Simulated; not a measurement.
# CHClNOSn (charge −1): single-point calculation

System: CHClNOSn, charge −1.
Method: RKS revPBE-d3bjatm/def2-TZVPD.

The geometry comes from this level: PBE0-D4/def2-TZVP.

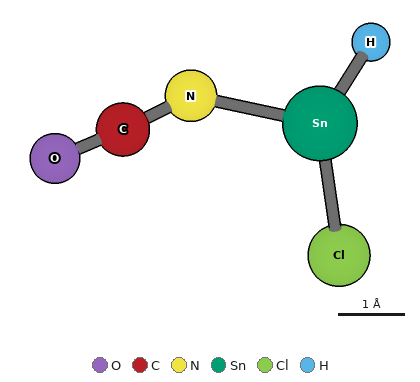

*The structure as given in the input (ball-and-stick view, seen at a tilt). Sticks mark near contacts.*

Bond lengths as drawn: Cl–Sn 2.34 Å, C–N 1.21 Å, C–O 1.16 Å, H–Sn 1.73 Å and N–Sn 2.03 Å.

The input
```yaml
crystal:
  periodic: [true, true, true]
  atoms:
    - {symbol: O, position_ang: [1.189676, -2.268255, -1.255535]}
    - {symbol: C, position_ang: [0.629001, -1.544805, -0.535043]}
    - {symbol: N, position_ang: [0.009599, -0.852890, 0.234496]}
    - {symbol: Sn, position_ang: [0.023594, 1.091926, 0.800844]}
    - {symbol: Cl, position_ang: [-0.469906, 2.285466, -1.148784]}
    - {symbol: H, position_ang: [-1.339963, 1.224558, 1.857821]}
basis:
  gaussian: {orbitals: def2-TZVPD}
total_charge: -1
hamiltonian: {xc: {name: revPBE}, dispersion: d3bjatm}
output: {forces: true}
```

Launch command:
```bash
dft run in.yaml --threads 4 --pin off --events-out ev --progress --plain --max-ram 10444MiB
```

Log
```
Error: YAML parse error: error: line 2 column 3: crystal: missing field `lattice` (a structure is typed as `lattice` and `atoms`, a molecule's as `atoms` in Å alone, or read from a run's directory, `checkpoint`)
 --> <input>:2:3
  |
1 | crystal:
2 |   periodic: [true, true, true]
  |   ^ crystal: missing field `lattice` (a structure is typed as `lattice` and `atoms`, a molecule's as `atoms` in Å alone, or read from a run's directory, `checkpoint`)
3 |   atoms:
4 |     - {symbol: O, position_ang: [1.189676, -2.268255, -1.255535]}
  |
```

Outcome

| quantity | value |
| --- | --- |
| outcome | refused by the program |
| hardware | 4 threads of INTEL XEON PLATINUM @ 2.10GHz, 23 GiB of memory available, shared host |

What went wrong

The input was spoiled on purpose: periodic. The program refused the input: “YAML parse error: error: line 2 column 3: crystal: missing field `lattice` (a structure is typed as `lattice` and `atoms`, a molecule's as `atoms` in Å alone, or read from a run's directory, `checkpoint`) --> <input>:2:3 | 1 | crystal: 2 | periodic: [true, true, true] | ^ crystal: missing field `lattice` (a structure …”

The run behind this (6 atoms in its input) lasted 0.05 s of wall time on 4 threads of Intel Xeon Platinum 8581C. The machine was shared, so the time is rough. The program was a development build.
